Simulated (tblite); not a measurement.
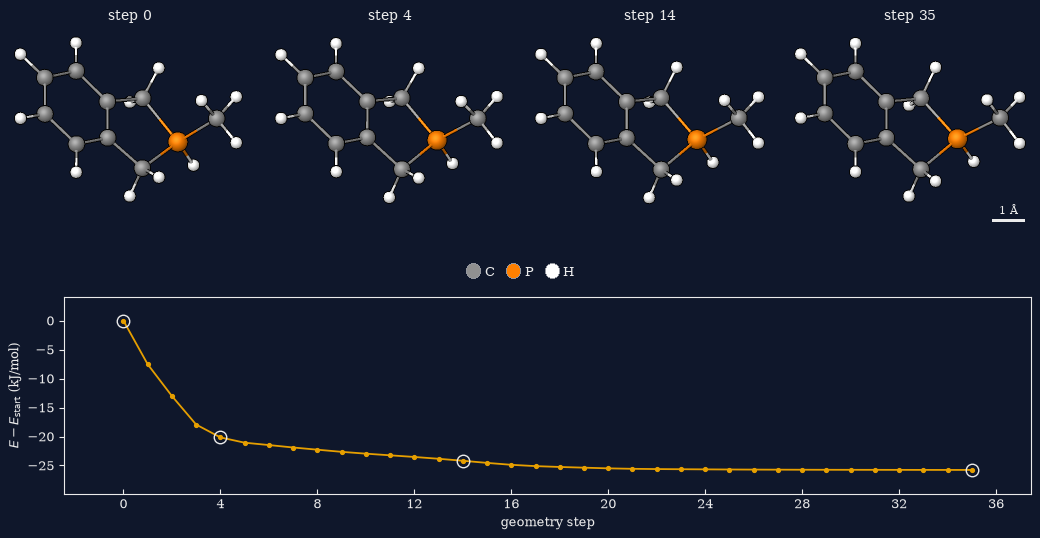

Frames of a relaxation of C9H12P (charge +1), marked on the history of the run. The picture is a ball-and-stick view, seen at a tilt.

All numbers below come from GFN2-xTB geometry optimisation, gas phase (tblite 0.8.0). 

### What happens along the run?

After 35 geometry steps the energy has fallen by 25.8 kJ/mol. The atom that moves furthest after the best rigid fit is an H atom (0.21 Å). Largest moves by element: H 0.21 Å, P 0.17 Å, C 0.12 Å. Among the contacts that change: H–P 1.410 → 1.379 Å, C–C 1.494 → 1.517 Å, C–C 1.407 → 1.393 Å, C–H 1.106 → 1.092 Å. Bond angles that change, for instance: C–P–C 103.0° → 112.4°, C–P–H 116.4° → 109.1°, C–P–H 117.7° → 112.6°. From step 0 to 4: an H atom moves most (0.11 Å), energy −20.2 kJ/mol. From step 4 to 14: an H atom moves most (0.12 Å), energy −4.03 kJ/mol. From step 14 to 35: H atoms move most (0.09 Å), energy −1.59 kJ/mol.

```
step  E − E(0), kJ/mol
   0              0.00
   1             -7.52
   2            -13.01
   3            -17.93
   4            -20.15
   5            -21.06
   6            -21.47
   7            -21.89
   8            -22.27
   9            -22.64
  10            -22.96
  11            -23.24
  13            -23.84
  14            -24.18
  15            -24.55
  17            -25.11
  18            -25.25
  19            -25.38
  21            -25.57
  22            -25.62
  23            -25.64
  24            -25.67
  26            -25.71
  27            -25.72
  28            -25.73
  30            -25.75
  31            -25.75
  32            -25.75
  34            -25.76
  35            -25.77
```

Run time: the GFN2-xTB geometry optimisation behind this (22 atoms in its input) took 0.54 s (wall time) on one thread of Arm Neoverse N1, with a peak memory of 0.18 GiB. The host was shared with other jobs, which can slow a run.
